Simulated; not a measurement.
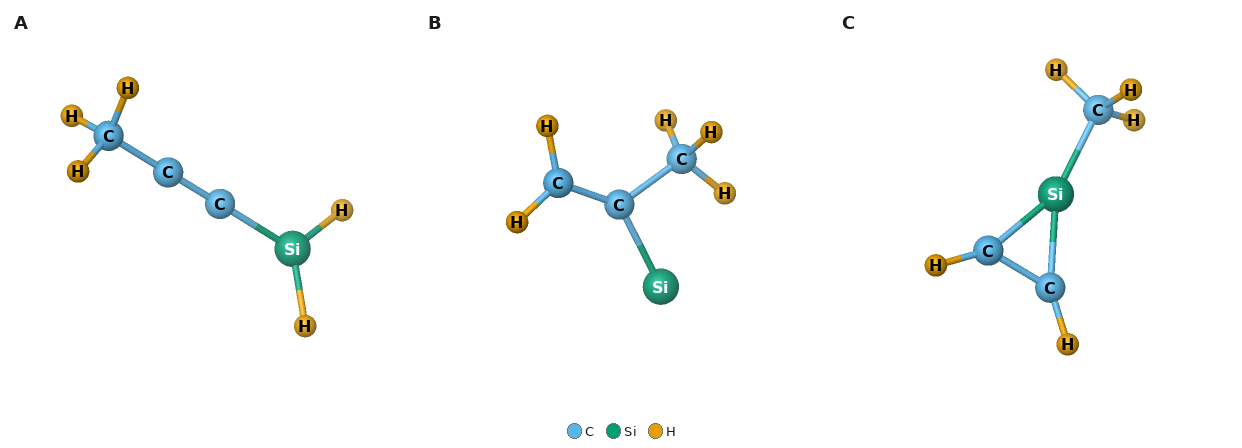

3 stationary structures of one formula. The species has charge +1 and is a spin singlet. Geometries: PBE-D4/def2-SVP. Electronic energies: PBE-D4/def2-SVP, without zero-point energy. No frequency run is at hand to confirm each as a minimum. Each is one conformer, not always the lowest.

Question: Which is lowest in energy, and by how much?

Answer: C is lowest; B lies 19.8 kJ/mol above it, A lies 30.9 kJ/mol above it.

Run times: 3 timed runs behind this (inputs of 9 atoms) needed 12 to 21 s of wall time each, on 2 threads of AMD EPYC 9R14. The hosts were shared, so the times are rough. The program was a development build.
